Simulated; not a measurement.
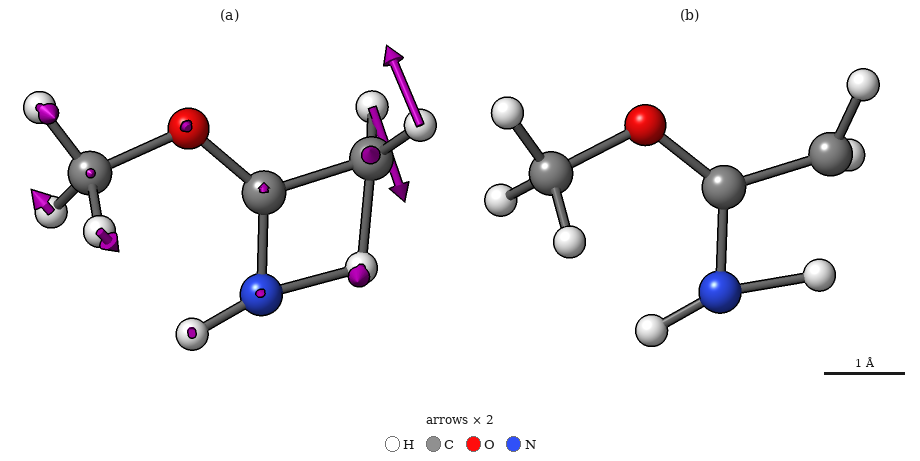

The structure of C3H7NO (coarse preliminary run) before (left) and after (right) a saddle-point search, at one scale. The purple arrows give the displacements, 2 times their true length.

The picture is a ball-and-stick view, seen at a tilt.

The reaction that was planned forms H1–N6 and breaks H1–C2 (atoms numbered from 1 in input order).

Theory: RKS PBE0-D4/def2-SVP.

What changed between the two?

The search converged after 32 steps with a largest force component of 0.0038 eV/Å and a curvature of −18.24 eV/Å² along the mode that it followed. The largest move after the best rigid fit is that of an H atom, 0.64 Å. Largest moves by element: H 0.64 Å, C 0.16 Å, O 0.08 Å, N 0.05 Å. Among the contacts that change: C–H 1.388 → 1.527 Å, H–N 1.362 → 1.274 Å, C–C 1.480 → 1.430 Å, C–N 1.293 → 1.324 Å. Among the angles between lasting bonds that change: C–C–H 114.0° → 119.5°, C–N–H 118.2° → 121.7°, O–C–N 128.9° → 126.0°. Among other motions, groups turn about C–C by about 40°. The run took roughly 6 core-minutes on a shared host.
